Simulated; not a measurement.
## What CsPbCl3 (model cell, started as cubic perovskite with Pb in the octahedra) distorts into

Aim: this structure of CsPbCl3 (model cell, started as cubic perovskite with Pb in the octahedra) is to be tested for unstable modes, and one is followed downhill.

Method: DFT PBEsol, scalar-relativistic, plane waves, PAW; PAW set soft_1.

### 1. Starting point

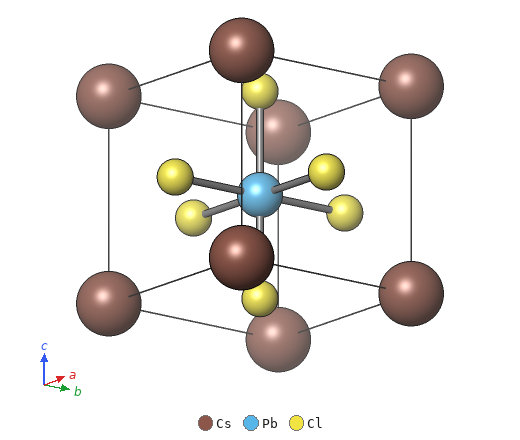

Start, viewed from a free direction; caesium brown, lead blue, chlorine yellow. Some periodic images of atoms are drawn too.

### 2. Response at finite wavevector

The cell comes from relaxations at this level that are not shown. Stability and thermal properties need the whole zone. Linear response on a 2×2×2 q mesh gives force constants as far as a supercell of that size would, and the tensors from the zone-centre run are typed in so that the long-range dipole term is interpolated apart.

input.yaml reads:

```yaml
crystal:
  lattice:
    - [5.6185982474, 0.0, 0.0]
    - [0.0, 5.6185982474, 0.0]
    - [0.0, 0.0, 5.6185982474]
  atoms:
    - { symbol: Cs, position: [0.0, 0.0, 0.0] }
    - { symbol: Pb, position: [0.5, 0.5, 0.5] }
    - { symbol: Cl, position: [0.5, 0.5, 0.0] }
    - { symbol: Cl, position: [0.5, 0.0, 0.5] }
    - { symbol: Cl, position: [0.0, 0.5, 0.5] }
kpoints:
  mp_grid: { grid: [8, 8, 8] }
hamiltonian:
  xc: pbesol
  pseudopotentials: { kind: paw, paw: { folder: soft_1 }, xc_functional: pbe }
scf:
  occupations: { method: fixed }
output:
  eigenvalues: true
phonons:
  method: dfpt
  qmesh: [2, 2, 2]
  temperatures: { t_max: 1000, t_step: 50 }
  qpath:
    path:
      - [[0.0, 0.0, 0.0], [0.0, 0.5, 0.0], [0.5, 0.5, 0.0], [0.0, 0.0, 0.0], [0.5, 0.5, 0.5], [0.0, 0.5, 0.0]]
      - [[0.5, 0.5, 0.5], [0.5, 0.5, 0.0]]
    npoints: 10
  non_analytic_term:
    high_frequency_dielectric_tensor: [[4.0394, 0.0, 0.0], [0.0, 4.0394, 0.0], [0.0, 0.0, 4.0394]]
    born_effective_charges:
      - { species: Cs, tensor: [[1.3222, 0.0, 0.0], [0.0, 1.3222, 0.0], [0.0, 0.0, 1.3222]] }
      - { species: Pb, tensor: [[3.9497, 0.0, 0.0], [0.0, 3.9497, 0.0], [0.0, 0.0, 3.9497]] }
      - { species: Cl, tensor: [[-0.7258, 0.0, 0.0], [0.0, -0.7258, 0.0], [0.0, 0.0, -3.8203]] }
      - { species: Cl, tensor: [[-0.7258, 0.0, 0.0], [0.0, -3.8203, 0.0], [0.0, 0.0, -0.7258]] }
      - { species: Cl, tensor: [[-3.8203, 0.0, 0.0], [0.0, -0.7258, 0.0], [0.0, 0.0, -0.7258]] }
    source: "zone-centre run at this cell"
```

The run is started by

```bash
$ dft run input.yaml --threads 4 --pin off --max-ram 16384MiB --backend cpu --events-out ev --progress --plain --runs-dir out
```

Numbers of over 12 decimals in the logs are rounded to 6 here.

The program printed:

```text
Engine: dft, x86_64-unknown-linux-gnu
Pseudopotentials: kind: paw
Pseudopotential: Cs, paw, valence charge 9, recommended cutoff 420 eV (normal), soft_1/Cs.paw
Pseudopotential: Pb, paw, valence charge 14, recommended cutoff 420 eV (normal), soft_1/Pb.paw
Pseudopotential: Cl, paw, valence charge 7, recommended cutoff 420 eV (normal), soft_1/Cl.paw
Functional definition: PBEsol
  exchange = pbesol_x
  correlation = pbesol_c
Crystal: 5 atoms, lattice volume = 177.372 Å³
Basis set: ecut = 420 eV, 3431 PW (Γ), exchange–correlation on 80×80×80 points (8 copies of the dense FFT grid, shifted against one another)
Bands: 27, of which v1, the nominal top of the filled ones, is band 22 counted from 1 (21 counted from 0)
Symmetry: 48 space group operations
k-points: 35 of 512
Non-local potential: Cs, projectors of the file, l = 0: 3, l = 1: 2, l = 2: 2, l = 3: 2
Non-local potential: Pb, projectors of the file, l = 0: 2, l = 1: 2, l = 2: 2, l = 3: 1
Non-local potential: Cl, projectors of the file, l = 0: 2, l = 1: 2, l = 2: 1
PAW form: soft (Blöchl's): semilocal exchange-correlation on the pseudo side does not see the compensation charge
PAW frozen core: Cs, regenerated for the run's functional, and the local potential with it (the file was generated under x = pbe(κ = 0.804, μ = 0.219515), c = pbe(β = 0.066725))
PAW frozen core: Pb, regenerated for the run's functional, and the local potential with it (the file was generated under x = pbe(κ = 0.804, μ = 0.219515), c = pbe(β = 0.066725))
PAW frozen core: Cl, regenerated for the run's functional, and the local potential with it (the file was generated under x = pbe(κ = 0.804, μ = 0.219515), c = pbe(β = 0.066725))
PAW one-centre angular grid: Cs, 194 points (default); XC on 64 Gauss nodes
PAW one-centre angular grid: Pb, 590 points (default); XC on 64 Gauss nodes
PAW one-centre angular grid: Cl, 110 points (default); XC on 64 Gauss nodes
Initial density: superposition of atomic densities (chi_scale 0.1, normalization cell, long waves kept (reshape's long-wave potential 0.01 eV rms))
Initial wavefunctions: pseudopotential atomic-orbital guess
Functional: x = pbesol(κ = 0.804, μ = 0.123457), c = pbesol(β = 0.046)
SCF iter   1: F=—  HF=-20534.057201 eV  |F-HF|=—  |Δ(HF+E_count)|=         —  Δρ=2.39e-2  dr2=2.20e0  ethr=3.10e-3  ⟨swp⟩=5.0  Hψ=3962  notcnv=0  defer=61
preconditioner: auto → Resta (q_TF=auto, 2.163 Å⁻¹)  ε∞=3.0  [insulator: Δε(μ)=1.495 eV  Ē_g=12.630 eV  n_scr=26 (ndim 8)  ℏωp=18.1 eV  f_vac=0.014  ε∞_Penn≈3.0]
SCF iter   2: F=—  HF=-20533.316918 eV  |F-HF|=—  |Δ(HF+E_count)|=   7.40e-1  Δρ=1.08e-2  dr2=6.67e-1  ethr=3.10e-3  ⟨swp⟩=3.6  Hψ=2171  notcnv=0  defer=73
SCF iter   3: F=—  HF=-20532.999047 eV  |F-HF|=—  |Δ(HF+E_count)|=   3.18e-1  Δρ=3.19e-3  dr2=5.25e-2  ethr=1.52e-3  ⟨swp⟩=3.7  Hψ=2133  notcnv=0  defer=94
SCF iter   4: F=—  HF=-20532.980834 eV  |F-HF|=—  |Δ(HF+E_count)|=   1.82e-2  Δρ=1.15e-3  dr2=3.29e-3  ethr=1.19e-4  ⟨swp⟩=3.0  Hψ=1796  notcnv=0  defer=96
SCF iter   5: F=—  HF=-20532.981999 eV  |F-HF|=—  |Δ(HF+E_count)|=   1.16e-3  Δρ=1.96e-4  dr2=7.29e-5  ethr=7.47e-6  ⟨swp⟩=3.0  Hψ=1543  notcnv=0  defer=102
SCF iter   6: F=—  HF=-20532.982107 eV  |F-HF|=—  |Δ(HF+E_count)|=   1.09e-4  Δρ=2.56e-5  dr2=1.20e-6  ethr=1.66e-7  ⟨swp⟩=2.0  Hψ=1694  notcnv=0  defer=102
SCF iter   7: F=—  HF=-20532.982114 eV  |F-HF|=—  |Δ(HF+E_count)|=   6.86e-6  Δρ=6.97e-6  dr2=6.27e-8  ethr=2.74e-9  ⟨swp⟩=2.0  Hψ=1678  notcnv=0  defer=94
SCF iter   8: F=—  HF=-20532.982114 eV  |F-HF|=—  |Δ(HF+E_count)|=   3.22e-8  Δρ=1.34e-6  dr2=2.72e-9  ethr=1.43e-10  ⟨swp⟩=2.0  Hψ=1645  notcnv=0  defer=94
SCF iter   9: F=—  HF=-20532.982114 eV  |F-HF|=—  |Δ(HF+E_count)|=   2.33e-9  Δρ=2.31e-7  dr2=9.78e-11  ethr=6.17e-12  ⟨swp⟩=2.0  Hψ=1645  notcnv=0  defer=94
SCF iter  10: F=-20532.982114 eV  HF=-20532.982114 eV  |F-HF|=2.55e-11  |Δ(HF+E_count)|=  2.11e-10  Δρ=4.12e-8  dr2=5.17e-12  ethr=1.00e-12  ⟨swp⟩=16.4  Hψ=7241  notcnv=0
SCF 1 converged in 10 iterations: F = -20532.982114 eV  dr2 = 5.17e-12
  greatest PAW one-centre occupation: 0.982 electrons in one spin orbital (limit 2), on the Pb atom at site 1 (counted from 0), in its partial waves of l = 2
NSCF: frozen V_eff on 35 k-points
NSCF: frozen V_eff on 125 k-points
DFPT response loops at q = (0, 0, 0) (fractional): preconditioner auto → Resta (q_TF=auto, 2.163 Å⁻¹)  ε∞=5.7 (no band partly filled); β = 1.00, the filter's whole step (`scf.mixing.beta` (0.50) is not read by the response loops at its default; to damp them type it under 1.00, their step now; it binds the ground state too); Broyden in place of MSR1
NSCF: frozen V_eff on 250 k-points
DFPT response loops at q = (0, 0, -0.5) (fractional): mixed as the last ones told, above
NSCF: frozen V_eff on 250 k-points
DFPT response loops at q = (0, -0.5, -0.5) (fractional): mixed as the last ones told, above
NSCF: frozen V_eff on 250 k-points
DFPT response loops at q = (-0.5, -0.5, -0.5) (fractional): mixed as the last ones told, above
SCF converged after 10 iterations
Free energy (F): -20532.982114 eV
Harris-Foulkes:  -20532.982114 eV  (|F-HF|=2.55e-11)
Internal energy: -20532.982114 eV  (E = F + TS)
E sigma→0 (E₀):  -20532.982114 eV
Fermi energy:    3.940559 eV
--- Per-component energies (eV) ---
  E_band       = -238.652898
  E_kinetic    = 892.668209
  E_local      = -2617.023994  (includes V_loc(G=0)·N_el)
  E_nonlocal   = 426.043314
  E_hartree    = 983.298435
  E_xc         = -702.548403
  E_vxc        = -624.675616  (∫ρ·V_xc dr)
  E_paw        = -17141.422938  (= ΣΔE_a)
  E_vpaw       = -282.261974  (= ΣTr[D̂ρ^β])
  E_aug_tail   = 0.000328  (compensation charges beyond the density's cutoff)
  E_ewald      = -2374.438696
  E_core_change = 0.441631  (= ΣΔE_core)
  E_smearing   = -0.000000  (= −TS)
  E_closure    = -0.000000  (closes the sum)
  Σ components = -20532.982114   (vs F -20532.982114, Δ=0.00e0)
--- Band table (eV; the first three rows and the last of 35) ---
  k-point 0: bands = [... 18 lower, 1.3642, 1.4696, 1.4696, 1.4696, 7.1923, 8.2007, 8.2007, 9.0865, ... 1 higher]
  k-point 1: bands = [... 18 lower, 1.3494, 1.4534, 1.4534, 1.4674, 7.3426, 8.3047, 8.3130, 9.1338, ... 1 higher]
  k-point 2: bands = [... 18 lower, 1.3134, 1.4147, 1.4147, 1.5543, 7.6991, 8.5059, 8.6088, 8.7309, ... 1 higher]
  k-point 34: bands = [... 18 lower, 1.7944, 1.7944, 1.7944, 3.9406, 5.7841, 5.7841, 5.7841, 8.9588, ... 1 higher]
--- Phonons (Γ-DFPT): 4 representative perturbations + reference (Σ response iterations 14) ---
  ASR residual: 1.149e-4 → 0.000e0 eV/Å²; symmetrization residual: 3.492e-5 eV/Å²
  ASR residual per site (eV/Å²): 1.44e-5 2.13e-5 1.15e-4 1.15e-4 1.15e-4
  Γ frequencies (cm⁻¹): -21.57 -21.57 -21.57 0.00 0.00 0.00 20.39 20.39 20.39 51.82 51.82 51.82 136.05 136.05 136.05
--- Phonons (arbitrary-q DFPT): 4 irreducible q on the 2×2×2 mesh ---
  q = [0.0000, 0.0000, 0.0000] (star 1, of the zone-centre solve; hermiticity 2.84e-5, symmetrization 1.04e-11): -21.57 -21.57 -21.57 -0.00 0.00 0.00 20.39 20.39 20.39 51.82 51.82 51.82 136.05 136.05 136.05
  q = [0.0000, 0.0000, -0.5000] (star 3, 9 solved perturbations in 975 linear systems a pass and spin channel, the states on 125 of 512 k-point pairs; hermiticity 7.17e-6, symmetrization 4.23e-13): -13.35 -13.35 10.54 10.54 35.26 38.59 42.97 42.97 43.87 43.87 52.08 110.89 136.26 136.26 248.00
  q = [0.0000, -0.5000, -0.5000] (star 3, 9 solved perturbations in 975 linear systems a pass and spin channel, the states on 125 of 512 k-point pairs; hermiticity 5.62e-6, symmetrization 2.50e-13): -47.49 -20.61 -20.61 7.80 34.70 41.37 41.37 45.25 45.25 87.55 102.60 102.60 136.35 220.71 256.77
  q = [-0.5000, -0.5000, -0.5000] (star 1, 4 solved perturbations in 350 linear systems a pass and spin channel, the states on 125 of 512 k-point pairs; hermiticity 7.22e-7, symmetrization 8.24e-12): -47.94 -47.94 -47.94 -11.76 -11.76 -11.76 80.88 80.88 80.88 98.47 98.47 98.47 220.43 220.43 262.77
  sum rule: each row above includes the acoustic sum rule's correction from the zone centre's row sums; it moved no ω² by more than (0.94 cm⁻¹)²
  mesh force constants: q→R imaginary residual 6.58e-18; ASR residual 1.149e-4 → 0.000e0 eV/Å²; symmetrization residual 7.994e-15 eV/Å²
  interpolated dispersion: 63 rows × 15 modes
  density of states and harmonic sums: on the 12×12×12 q-mesh, interpolated from the force constants of a 2×2×2 supercell (with the dipole–dipole term of supplied tensors)
  largest difference from the sums on the solved wave vectors: F 4.76e-2 eV, S 5.11e-5 and C_V 1.74e-5 eV/K
  zero-point energy: 0.064371 eV/cell   skipped modes (ω ≤ 0): 291, of them read as no rigid motion or as one in doubt: 288 (3.414e0 modes/cell left out, lowest -47.94 cm⁻¹)   left out of the sums: 2.28e-1 of the cell's modes: C_V's classical limit lies that fraction below 3 k_B per atom; for a crystal, a wire or a layer, F and S can be off by more, and a phonons.interpolated_qmesh denser along its periods is the remedy for the sampling
```

Run time: 5.5 min. Hardware: 4 threads of Intel Xeon Platinum 8375C at 2.90GHz (Ice Lake), shared host; peak memory 1.8 GiB.

This step gave:

| Item | Value |
| --- | --- |
| gap on the k-mesh | 1.844 eV |
| volume per atom | 35.47 Å³ |
| sum-rule residual before enforcement | 1.15e-4 eV/Å² |
| lowest frequency on the path | -47.94 cm⁻¹ |
| point group | m-3m |
| highest frequency on the path or at a solved wavevector | 262.8 cm⁻¹ |
| highest optical mode at the zone centre (no LO-TO term) | 136.1 cm⁻¹ |
| lowest optical zone-centre mode | -21.57 cm⁻¹ |
| lowest mode on the q mesh (acoustic modes at Γ apart) | -47.94 cm⁻¹ |

Frequencies (cm⁻¹) solved at each irreducible wavevector; negative means imaginary. Frequencies by wavevector, by row:

```
q in reciprocal lattice units  star  mode 1  mode 2  mode 3  mode 4  mode 13  mode 14  mode 15
                        0 0 0     1   -21.6   -21.6   -21.6       0    136.1    136.1    136.1
                     0 0 -0.5     3   -13.3   -13.3    10.5    10.5    136.3    136.3      248
                  0 -0.5 -0.5     3   -47.5   -20.6   -20.6     7.8    136.3    220.7    256.8
               -0.5 -0.5 -0.5     1   -47.9   -47.9   -47.9   -11.8    220.4    220.4    262.8
```

Interpolated from a 2×2×2 q mesh, with the LO-TO term (at Γ the limit along the path; where Γ stands inside the path, tables give the limit on arrival). Phonon branches along the path, in cm⁻¹:

```
    point  branch 1  branch 2  branch 3  branch 4  branch 12  branch 13  branch 14  branch 15
        Γ       -22       -22         0         0         56        136        136        232
        X       -13       -13        10        10        111        136        136        248
        M       -48       -21       -21         8        103        136        221        257
        Γ       -22       -22         0         0         56        136        136        232
        R       -48       -48       -48       -12         98        220        220        263
        X       -13       -13        10        10        111        136        136        248
jump to R       -48       -48       -48       -12         98        220        220        263
        M       -48       -21       -21         8        103        136        221        257
```

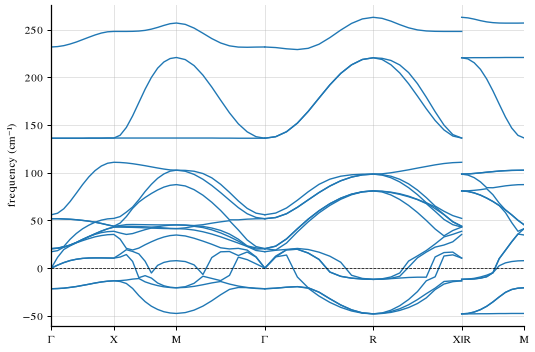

Phonon branches along the path.

Symmetry leaves 4 wavevectors to solve. The lowest mode among them, the acoustic zeros apart, lies at q = (-0.5, -0.5, -0.5) and is imaginary, 47.9i cm⁻¹, so the energy falls along it.

### 3. The mode frozen in, largest atomic shift 0 Å

The mode followed lies at q = (-0.5, -0.5, -0.5) with frequency 47.9i cm⁻¹ and is 3-fold degenerate, the softest among the wavevectors solved. At small amplitude the distorted cell has space group no. 74 by a symmetry search on the positions. The undistorted cell that holds it gives the zero of energy on the same k mesh.

System of this step: CsPbCl3 (model cell, started as cubic perovskite with Pb in the octahedra). It takes space group Pm-3m (No. 221, cubic). The conventional cell has a = 5.619 Å, b = 5.619 Å, c = 5.619 Å, α = 90.00°, β = 90.00°, γ = 90.00°. Nearest to Cs lie 12 Cl at 3.97 Å. Pb has 6 Cl at 2.81 Å nearest. Nearest to Cl lie 2 Pb at 2.81 Å and 4 Cs at 3.97 Å. Farther neighbours and most contacts between anions are not listed.

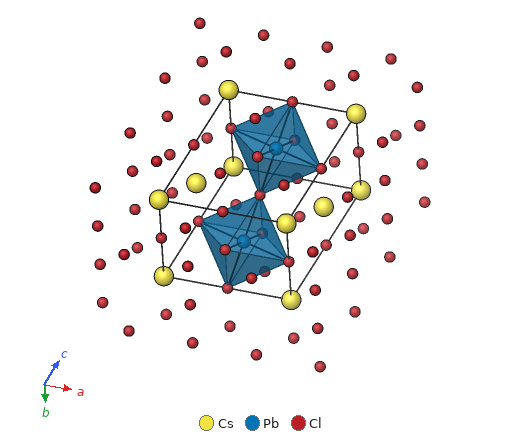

The cell of this step (caesium yellow, lead blue, chlorine red). Some periodic images of atoms are drawn too.

input.yaml reads:

```yaml
crystal:
  lattice:
    - [5.6185982474, 5.6185982474, 0.0]
    - [5.6185982474, 0.0, 5.6185982474]
    - [5.6185982474, 0.0, -5.6185982474]
  atoms:
    - { symbol: Cs, position: [0.0, 0.0, 0.0] }
    - { symbol: Cs, position: [0.0, 0.5, 0.5] }
    - { symbol: Pb, position: [0.5, 0.25, 0.75] }
    - { symbol: Pb, position: [0.5, 0.75, 0.25] }
    - { symbol: Cl, position: [0.5, 0.0, 0.0] }
    - { symbol: Cl, position: [0.5, 0.5, 0.5] }
    - { symbol: Cl, position: [0.0, 0.5, 0.0] }
    - { symbol: Cl, position: [0.0, 0.0, 0.5] }
    - { symbol: Cl, position: [0.5, 0.0, 0.5] }
    - { symbol: Cl, position: [0.5, 0.5, 0.0] }
kpoints:
  mp_grid: { grid: [6, 6, 6] }
hamiltonian:
  xc: pbesol
  pseudopotentials: { kind: paw, paw: { folder: soft_1 }, xc_functional: pbe }
scf:
  occupations: { method: gaussian, width: 0.02 }
output:
  forces: true
  stress: true
  eigenvalues: true
```

The program printed:

```text
[...]
Crystal: 10 atoms, lattice volume = 354.743 Å³
Basis set: ecut = 420 eV, 6879 PW (Γ), exchange–correlation on 108×108×108 points (8 copies of the dense FFT grid, shifted against one another)
Bands: 54, of which v1, the nominal top of the filled ones, is band 44 counted from 1 (43 counted from 0)
Symmetry: 96 space group operations
[...]
k-points: 16 of 216
[...]
k-point 0: bands = [... 40 lower, 1.7943, 1.7943, 1.7943, 3.9405, 5.7842, 5.7842, 5.7842, 7.1923, ... 4 higher]
  k-point 1: bands = [... 40 lower, 1.7346, 1.7346, 1.7629, 3.4862, 6.0849, 6.0849, 6.2270, 7.3887, ... 4 higher]
  k-point 2: bands = [... 40 lower, 1.6364, 1.6364, 1.6793, 2.6486, 6.8335, 6.8335, 7.0554, 7.8370, ... 4 higher]
  k-point 15: bands = [... 40 lower, 1.4884, 1.6985, 2.3674, 2.7294, 6.4991, 6.7520, 7.2237, 8.5884, ... 4 higher]
[key lines of the parts left out:]
SCF converged after 8 iterations
Free energy (F): -41065.964605 eV
Fermi energy:    4.862208 eV
P = ⅓ Tr σ = -0.0092 GPa (-0.092 kbar)
```

Wall time 5.8 s (4 threads); peak memory 0.94 GiB.

Numbers from this step:

- pressure: -0.009153 GPa
- energy from the undistorted cell: 0 meV/atom

At this level the gap is 1.84 eV on the k-mesh of the self-consistent run, which can miss the band edges.

### 4. The mode frozen in, largest atomic shift 0.6 Å

The atoms are moved along the unstable eigenvector, the largest shift by 0.6 Å, with the cell fixed.

input.yaml, the sections that differ from step 3:

```yaml
crystal:
  lattice:
    - [5.6185982474, 5.6185982474, 0.0]
    - [5.6185982474, 0.0, 5.6185982474]
    - [5.6185982474, 0.0, -5.6185982474]
  atoms:
    - { symbol: Cs, position: [0.0, 0.0, 0.0] }
    - { symbol: Cs, position: [0.0, 0.5, 0.5] }
    - { symbol: Pb, position: [0.5, 0.25, 0.75] }
    - { symbol: Pb, position: [0.5, 0.75, 0.25] }
    - { symbol: Cl, position: [0.5755106612, -0.0755106612, -0.0755106612] }
    - { symbol: Cl, position: [0.4244893388, 0.5755106612, 0.5755106612] }
    - { symbol: Cl, position: [0.0, 0.4622446694, 0.0377553306] }
    - { symbol: Cl, position: [0.0, 0.0377553306, 0.4622446694] }
    - { symbol: Cl, position: [0.5, 0.0377553306, 0.4622446694] }
    - { symbol: Cl, position: [0.5, 0.4622446694, 0.0377553306] }
# kpoints, hamiltonian, scf, output: as in step 3
```

The program printed:

```text
[...]
Crystal: 10 atoms, lattice volume = 354.743 Å³
Basis set: ecut = 420 eV, 6879 PW (Γ), exchange–correlation on 108×108×108 points (8 copies of the dense FFT grid, shifted against one another)
Bands: 54, of which v1, the nominal top of the filled ones, is band 44 counted from 1 (43 counted from 0)
Symmetry: 8 space group operations
[...]
k-points: 46 of 216
[...]
k-point 0: bands = [... 40 lower, 1.6329, 1.6722, 1.6850, 3.5066, 5.7193, 5.7406, 5.7601, 7.3774, ... 4 higher]
  k-point 1: bands = [... 40 lower, 1.6202, 1.6457, 1.6954, 3.1447, 5.9694, 6.0026, 6.0890, 7.5672, ... 4 higher]
  k-point 2: bands = [... 40 lower, 1.5751, 1.5874, 1.7030, 2.4401, 6.5747, 6.6302, 6.8385, 7.9203, ... 4 higher]
  k-point 45: bands = [... 40 lower, 1.4434, 1.5966, 2.2169, 2.4940, 6.2944, 6.4613, 6.9110, 8.1027, ... 4 higher]
[key lines of the parts left out:]
SCF converged after 8 iterations
Free energy (F): -41066.065800 eV
Fermi energy:    4.612949 eV
P = ⅓ Tr σ = -0.4660 GPa (-4.660 kbar)
```

The job ended after 20 s (4 threads; peak memory 1.2 GiB).

Numbers from this step:

| Quantity | Value |
| --- | --- |
| pressure | -0.4660 GPa |
| gap on the k-mesh | 2.213 eV |
| energy from the undistorted cell | -10.12 meV/atom |

The energy, extrapolated to zero smearing, is -10.12 meV/atom against the undistorted cell.

The run ends at a pressure of -0.47 GPa, with forces up to 0.12 eV/Å.

(Continued in part 2 of 2.)

[Logs are printed without paths, hosts, clocks, repeated set-up lines and the standing remarks that a program may print on its own settings, such as how far it seeks lower states.]

[Hosts, paths, dates, database ids (printed as entryN), source tags and the programs' standing remarks are cut or masked in the printed files.]
